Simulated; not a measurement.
**CH4O2Si: molecular dynamics (part 3 of 3)**

CH4O2Si; RKS B3LYP/def2-SVP. It belongs to a series of runs on one base structure; here: dynamics from the highest image of the converged band.

Geometry of the input (Å):
```
O  -1.2583  1.1704  -0.6507
Si 0.0075  0.6166  0.2524
C  0.2464  -1.1143  0.8093
O  1.1862  -0.2255  -0.6611
H  -1.6760  0.5678  -1.2783
H  0.4466  1.7787  1.0422
H  -0.4169  -1.8438  0.3059
H  1.4644  -0.9498  0.1803
```

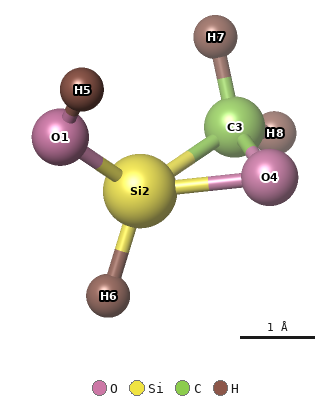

**Figure 1.** The geometry at step 108 of the log (ball-and-stick view, seen at a tilt; atoms are numbered from 1 in the order of the input).

### Trajectory as extended XYZ, continued
```
8
Properties=species:S:1:pos:R:3:forces:R:3 step=17 time_fs=8.5 energy=-13065.30751 temperature=87.1
O    -1.2485    1.1569   -0.6551   -0.4718   0.2422  -0.1503
Si    0.0063    0.6411    0.2550    0.9492  -1.1108   0.3024
C     0.2603   -1.1431    0.8133    0.5055   1.0339  -0.7197
O     1.1676   -0.2275   -0.6656   -0.4692   0.5308   0.0712
H    -1.6351    0.5599   -1.3079    0.0406   0.0076   0.0138
H     0.4327    1.7836    1.1017   -0.0927  -0.1439  -0.2153
H    -0.3833   -1.8422    0.2670   -0.3334  -0.2689  -0.0267
H     1.4121   -1.0433    0.2124   -0.1282  -0.2909   0.7245
8
Properties=species:S:1:pos:R:3:forces:R:3 step=25 time_fs=12.5 energy=-13065.64772 temperature=526.7
O    -1.2499    1.1539   -0.6590   -0.3895   0.2013   0.2876
Si    0.0123    0.6432    0.2575    1.2199  -0.6948  -0.2860
C     0.2722   -1.1421    0.8009    0.2411   0.7549  -1.7976
O     1.1529   -0.2216   -0.6667   -1.1642   1.0971  -0.0777
H    -1.6082    0.5550   -1.3215   -0.0066  -0.0890  -0.1266
H     0.4201    1.7902    1.1102   -0.1289  -0.1892  -0.1768
H    -0.4012   -1.8574    0.2714    0.2262   0.0789   0.3905
H     1.3643   -1.1435    0.3687    0.0021  -1.1591   1.7865
8
Properties=species:S:1:pos:R:3:forces:R:3 step=33 time_fs=16.5 energy=-13066.89079 temperature=2125.6
O    -1.2552    1.1524   -0.6605   -0.4752  -0.3237   0.2913
Si    0.0248    0.6413    0.2583    0.9758  -0.4472  -1.1964
C     0.2862   -1.1302    0.7664    0.6985   1.1071  -2.2401
O     1.1271   -0.2066   -0.6673   -1.5558   0.0998   0.9455
H    -1.5796    0.5425   -1.3471    0.2310   0.2754   0.2688
H     0.3903    1.7746    1.0976    0.0177   0.2169   0.2501
H    -0.3942   -1.8712    0.3242    0.1374  -0.1838   0.0468
H     1.3375   -1.4068    0.7784   -0.0292  -0.7444   1.6340
8
Properties=species:S:1:pos:R:3:forces:R:3 step=42 time_fs=21.0 energy=-13066.98274 temperature=2244.4
O    -1.2652    1.1490   -0.6568    0.1572  -0.0249   0.8206
Si    0.0438    0.6374    0.2526   -1.1723   1.1860  -0.0086
C     0.3213   -1.1070    0.7013    2.8553  -1.6666   1.2863
O     1.0827   -0.1905   -0.6581    0.2959  -2.2652   0.9114
H    -1.5219    0.5475   -1.3634   -0.0133  -0.0797  -0.1515
H     0.3588    1.7857    1.1191    0.0794  -0.0262   0.0543
H    -0.3641   -1.9109    0.3814    0.1779   0.2970  -0.6481
H     1.1952   -1.7526    1.4461   -2.3802   2.5796  -2.2645
8
Properties=species:S:1:pos:R:3:forces:R:3 step=50 time_fs=25.0 energy=-13066.60495 temperature=1758.3
O    -1.2729    1.1454   -0.6459    0.2284  -0.3663   0.1037
Si    0.0545    0.6400    0.2472   -3.0713   1.9523   1.4826
C     0.3861   -1.1038    0.6561   -1.1258  -1.1389   2.4247
O     1.0459   -0.1978   -0.6411    2.6877  -3.4282  -0.0244
H    -1.4717    0.5463   -1.3923    0.0668   0.3595   0.4057
H     0.3440    1.7945    1.1484    0.1428  -0.2613  -0.2285
H    -0.3111   -1.9065    0.3325    0.3272   0.6294  -0.9644
H     0.7436   -1.7033    1.7384    0.7441   2.2535  -3.1995
8
Properties=species:S:1:pos:R:3:forces:R:3 step=58 time_fs=29.0 energy=-13066.37106 temperature=1458.8
O    -1.2782    1.1398   -0.6322    0.3300   0.5185   0.6263
Si    0.0491    0.6525    0.2490   -3.1713   0.8755   0.7267
C     0.4379   -1.1117    0.6339   -3.4139   1.7556  -4.0215
O     1.0337   -0.2362   -0.6230    3.4818  -2.2413   0.5241
H    -1.4182    0.5763   -1.3912   -0.2371  -0.2999  -0.4893
H     0.3525    1.7719    1.1505    0.2994   0.0958   0.0271
H    -0.2200   -1.8234    0.1436   -0.1603  -0.1381  -0.4083
H     0.4006   -1.3482    1.6358    2.8714  -0.5660   3.0149
8
Properties=species:S:1:pos:R:3:forces:R:3 step=67 time_fs=33.5 energy=-13066.38800 temperature=1479.0
O    -1.2817    1.1373   -0.6135   -0.4879   0.2391  -0.9041
Si    0.0238    0.6718    0.2549   -0.9431  -0.5439  -0.5937
C     0.4483   -1.1030    0.5705   -2.2161   1.3252   0.6454
O     1.0580   -0.3025   -0.5961    2.3429   0.6588   1.2268
H    -1.3904    0.5960   -1.4212   -0.1007   0.3799   0.4564
H     0.4133    1.7600    1.1562    0.2000   0.1023   0.0569
H    -0.1389   -1.7523   -0.0955   -0.3929  -0.8398   1.7119
H     0.4820   -0.9778    1.7651    1.5977  -1.3216  -2.5996
8
Properties=species:S:1:pos:R:3:forces:R:3 step=75 time_fs=37.5 energy=-13066.90849 temperature=2149.7
O    -1.2891    1.1390   -0.6034   -0.8751   1.2002  -0.3456
Si   -0.0048    0.6865    0.2576    1.0956  -1.2797  -0.2816
C     0.4276   -1.0760    0.5115   -0.3444   2.1143   1.7530
O     1.1037   -0.3571   -0.5607    0.8576   1.9176   0.4422
H    -1.3875    0.6497   -1.4152   -0.2754  -0.2870  -0.6557
H     0.4976    1.7620    1.1659   -0.1464  -0.2513  -0.3264
H    -0.1242   -1.8171   -0.0701   -0.3224  -1.0536   1.6418
H     0.8151   -0.8577    1.6287    0.0105  -2.3604  -2.2276
8
Properties=species:S:1:pos:R:3:forces:R:3 step=83 time_fs=41.5 energy=-13067.43731 temperature=2828.1
O    -1.3051    1.1501   -0.5994   -1.1443   0.4495  -1.6481
Si   -0.0278    0.6943    0.2588    2.2163  -1.3236  -0.0994
C     0.3990   -1.0284    0.4712   -0.0449  -2.0501   1.3724
O     1.1576   -0.3934   -0.5226   -0.8469   2.7666  -2.1500
H    -1.4187    0.6873   -1.4580   -0.0422   0.4039   0.6771
H     0.5624    1.7349    1.1323   -0.2831   0.0383  -0.2409
H    -0.1422   -2.0033    0.1969    0.5546   1.1638   0.4149
H     1.1796   -1.0701    1.2185   -0.4095  -1.4483   1.6740
8
Properties=species:S:1:pos:R:3:forces:R:3 step=92 time_fs=46.0 energy=-13066.04541 temperature=1039.4
O    -1.3345    1.1698   -0.6082   -0.1279   0.6941   0.3441
Si   -0.0397    0.6948    0.2588    2.1166  -1.0544  -0.6476
C     0.3784   -1.0085    0.4561    4.3121  -5.1288   4.1661
O     1.2079   -0.4025   -0.5036   -2.4380   2.9083  -2.8650
H    -1.4734    0.7638   -1.4585   -0.2040  -0.3423  -0.6335
H     0.5897    1.7207    1.0589   -0.1191   0.6193   0.1594
H    -0.1034   -2.0335    0.5387   -0.7700   0.9534  -1.9252
H     1.4145   -1.5201    0.9693   -2.7697   1.3505   1.4017
8
Properties=species:S:1:pos:R:3:forces:R:3 step=100 time_fs=50.0 energy=-13066.50855 temperature=1634.6
O    -1.3629    1.1928   -0.6167    0.3637  -0.3476  -0.4103
Si   -0.0378    0.6889    0.2554    2.0723  -1.1191  -0.7343
C     0.4134   -1.0521    0.4950    3.4206  -1.7310   2.3883
O     1.2287   -0.3819   -0.5144   -3.1058   1.5083  -0.8682
H    -1.5432    0.8040   -1.5013    0.1866   0.2077   0.8198
H     0.5879    1.7911    1.0078   -0.3071   0.1358  -0.0926
H    -0.1961   -1.9330    0.5637   -2.1095  -0.6777  -2.4405
H     1.2289   -1.7399    0.9725   -0.5209   2.0236   1.3377
8
Properties=species:S:1:pos:R:3:forces:R:3 step=108 time_fs=54.0 energy=-13067.23894 temperature=2573.1
O    -1.3871    1.2140   -0.6255    1.4513  -0.1265   1.6311
Si   -0.0248    0.6769    0.2480    1.4387  -1.0716  -0.8542
C     0.4791   -1.1181    0.5581   -4.3999   1.1823  -3.0438
O     1.2208   -0.3468   -0.5329   -2.3871   0.0236   1.4997
H    -1.5985    0.8512   -1.4771   -0.1315  -0.5294  -0.7258
H     0.5415    1.8814    0.9454   -0.3371  -0.4411  -0.1917
H    -0.4986   -1.8492    0.2535    2.4933   1.6589  -0.1179
H     0.9968   -1.7322    1.2124    1.8722  -0.6962   1.8026
8
Properties=species:S:1:pos:R:3:forces:R:3 step=117 time_fs=58.5 energy=-13066.47692 temperature=1594.1
O    -1.3993    1.2339   -0.6228    1.3236  -1.1664   0.1171
Si   -0.0014    0.6565    0.2340   -0.0512  -0.6968  -0.8953
C     0.5014   -1.1819    0.5984   -3.2124   1.7114  -1.3333
O     1.1861   -0.3062   -0.5386   -0.2898  -0.2932   1.6753
H    -1.6605    0.8475   -1.4896    0.3173   0.1388   0.8668
H     0.4380    1.9169    0.8511    0.1559  -0.1248   0.3035
H    -0.4572   -1.5391   -0.0988    2.5190  -0.8605   2.5487
H     0.9494   -1.7075    1.6273   -0.7625   1.2915  -3.2829
8
Properties=species:S:1:pos:R:3:forces:R:3 step=125 time_fs=62.5 energy=-13065.99956 temperature=980.1
O    -1.3955    1.2417   -0.6153    1.9263  -0.6566   1.5052
Si    0.0191    0.6348    0.2166   -1.9534   0.7103  -0.3593
C     0.4830   -1.2123    0.6187    1.0788   5.9254   0.9216
O     1.1519   -0.2726   -0.5274    2.0886  -0.1492   0.4311
H    -1.6856    0.8378   -1.4251   -0.2598  -0.5536  -0.6648
H     0.3655    1.9224    0.8110    0.4184  -0.0206   0.5940
H    -0.1156   -1.4096   -0.1231   -4.2887  -4.4636  -2.7439
H     0.8340   -1.5216    1.5736    0.9898  -0.7921   0.3161
8
Properties=species:S:1:pos:R:3:forces:R:3 step=133 time_fs=66.5 energy=-13066.89175 temperature=2120.4
O    -1.3750    1.2412   -0.5976    1.0429  -1.3573  -0.2887
Si    0.0290    0.6170    0.1975   -3.7965   2.2912   0.7934
C     0.4545   -1.1779    0.6208   -3.1131   1.4214  -4.3377
O     1.1366   -0.2424   -0.5114    3.1428  -1.8634  -0.3403
H    -1.7247    0.7775   -1.3949    0.3387   0.3060   0.8592
H     0.3516    1.9157    0.8545    0.2903  -0.5235   0.3732
H    -0.1240   -1.8090   -0.2434    1.2406   0.3057   3.3682
H     0.8786   -1.4410    1.5892    0.8543  -0.5802  -0.4273
8
Properties=species:S:1:pos:R:3:forces:R:3 step=142 time_fs=71.0 energy=-13067.12743 temperature=2431.6
O    -1.3386    1.2280   -0.5769    0.8455  -0.0169   0.5444
Si    0.0162    0.6119    0.1813   -3.2190   2.8392   1.4209
C     0.3860   -1.1173    0.5668    1.1920  -3.7402   1.0266
O     1.1539   -0.2296   -0.4973    2.1945  -2.7305  -0.7879
H    -1.7397    0.7257   -1.2766   -0.4276  -0.4892  -0.6075
H     0.3869    1.8204    0.9703    0.0696  -0.4284   0.1453
H    -0.0109   -2.2249    0.0748    0.8718   3.4361   1.1737
H     1.0660   -1.4519    1.5833   -1.5269   1.1299  -2.9154
8
Properties=species:S:1:pos:R:3:forces:R:3 step=150 time_fs=75.0 energy=-13066.84043 temperature=2062.6
O    -1.3006    1.2134   -0.5573   -1.8983  -0.0029  -1.6940
Si   -0.0127    0.6224    0.1748    0.6723   0.1440   1.6971
C     0.3353   -1.1019    0.5256    0.0150   1.4708  -0.7485
O     1.1911   -0.2444   -0.4928   -0.0723  -1.3552  -1.2669
H    -1.7822    0.6471   -1.2019    0.3922   0.5737   0.5656
H     0.4314    1.6711    1.1004   -0.0972   0.1632   0.0872
H     0.2061   -2.1517    0.5396   -1.7604  -1.7946  -2.4535
H     1.0615   -1.3046    1.2014    2.7488   0.8009   3.8129
8
Properties=species:S:1:pos:R:3:forces:R:3 step=158 time_fs=79.0 energy=-13066.20827 temperature=1245.3
O    -1.2786    1.2012   -0.5512   -2.5946   1.9470  -1.5311
Si   -0.0383    0.6343    0.1780    3.9322  -1.5143   2.3335
C     0.2965   -1.0837    0.4876    4.5609  -1.0399   3.5688
O     1.2284   -0.2721   -0.5011   -1.6048   0.1194  -2.0386
H    -1.7994    0.6175   -1.0868   -0.6133  -0.4163  -0.6362
H     0.4598    1.5399    1.2383   -0.3357   0.3321  -0.3128
H     0.2226   -2.1944    0.7063   -0.7447   0.7459  -2.0509
H     1.2670   -1.0171    1.1813   -2.5998  -0.1739   0.6672
8
Properties=species:S:1:pos:R:3:forces:R:3 step=167 time_fs=83.5 energy=-13066.49304 temperature=1613.8
O    -1.2850    1.2055   -0.5643   -2.9734   0.8070  -1.9909
Si   -0.0429    0.6383    0.1959    3.5299  -1.8712   1.0651
C     0.3115   -1.0703    0.4897    4.1701   0.5531   3.2434
O     1.2521   -0.3030   -0.5315   -2.3963   0.4798  -0.5882
H    -1.8756    0.5642   -1.0166    0.5066   0.6665   0.2649
H     0.4334    1.4543    1.3380   -0.3060   0.4935  -0.4512
H     0.1021   -2.1740    0.5358    0.1854   1.0009  -0.8450
H     1.1665   -0.7468    1.3498   -2.7164  -2.1297  -0.6980
8
Properties=species:S:1:pos:R:3:forces:R:3 step=175 time_fs=87.5 energy=-13067.10372 temperature=2403.0
O    -1.3172    1.2203   -0.5933    0.2826   1.0311   0.1126
Si   -0.0272    0.6316    0.2175    0.6918  -0.6576  -1.6233
C     0.3774   -1.0537    0.5298   -0.6118   0.0819  -3.2702
O     1.2496   -0.3254   -0.5641   -1.9109   0.9115   2.0016
H    -1.9122    0.5721   -0.9509   -0.4942  -0.5252  -0.4513
H     0.3639    1.4568    1.3592    0.0631   0.5946  -0.1700
H    -0.0005   -2.0194    0.2300   -0.0414  -0.3936   0.1658
H     0.7047   -0.8045    1.4652    2.0207  -1.0426   3.2348
8
Properties=species:S:1:pos:R:3:forces:R:3 step=183 time_fs=91.5 energy=-13066.46675 temperature=1581.2
O    -1.3503    1.2421   -0.6236    0.7598  -0.9746   0.5127
Si   -0.0073    0.6216    0.2315   -1.2134   1.1505  -2.0768
C     0.4420   -1.0357    0.5502   -2.6415  -2.6003   0.6151
O     1.2298   -0.3390   -0.5794   -0.2630   1.3618   2.6641
H    -1.9784    0.5491   -0.9252    0.5829   0.5611   0.1119
H     0.3010    1.5445    1.3457    0.2465   0.2643  -0.4289
H    -0.0877   -1.8855   -0.0321    0.6994   0.8886   1.7270
H     0.4330   -1.0681    1.8048    1.8294  -0.6515  -3.1251
8
Properties=species:S:1:pos:R:3:forces:R:3 step=192 time_fs=96.0 energy=-13066.43898 temperature=1545.3
O    -1.3762    1.2584   -0.6503    2.4647  -0.5866   1.4537
Si    0.0078    0.6176    0.2342   -1.7566   2.0126  -1.4269
C     0.4773   -1.0496    0.5774   -2.2988  -1.0901   1.7359
O     1.2046   -0.3387   -0.5672    0.9593   1.3998   1.9166
H    -1.9940    0.5767   -0.9006   -0.4576  -0.5103  -0.3725
H     0.2747    1.6864    1.2517    0.3382  -0.1772  -0.5873
H    -0.1062   -1.6505   -0.0647   -1.1874  -1.8748   0.0804
H     0.4654   -1.4596    1.7382    1.9382   0.8266  -2.7997
8
Properties=species:S:1:pos:R:3:forces:R:3 step=200 time_fs=100.0 energy=-13067.30191 temperature=2656.5
O    -1.3780    1.2638   -0.6610    1.4354  -1.8805   1.1852
Si    0.0113    0.6251    0.2281   -1.2849   1.4475  -0.9284
C     0.4734   -1.0766    0.6111   -3.2519   0.7747  -3.9076
O     1.1902   -0.3251   -0.5362    0.1795   0.4313   1.3054
H    -2.0293    0.5745   -0.9167    0.5038   0.5092  -0.0029
H     0.3054    1.7932    1.0806    0.3758  -0.0664  -0.1354
H    -0.2474   -1.6540   -0.0193    0.0405  -0.3856   0.7339
H     0.8157   -1.7472    1.3250    2.0018  -0.8302   1.7499
```

Cost: the B3LYP/def2-SVP dynamics run behind this (8 atoms in its input) took 8.1 min of wall time on one thread of Arm Neoverse V1, with a peak memory of 0.14 GiB. Command: `dft run input.yaml --threads 1 --pin off --max-ram 2048MiB --backend cpu --events-out ev --progress --plain --runs-dir out`. The host was shared with other jobs. The program was a development build.
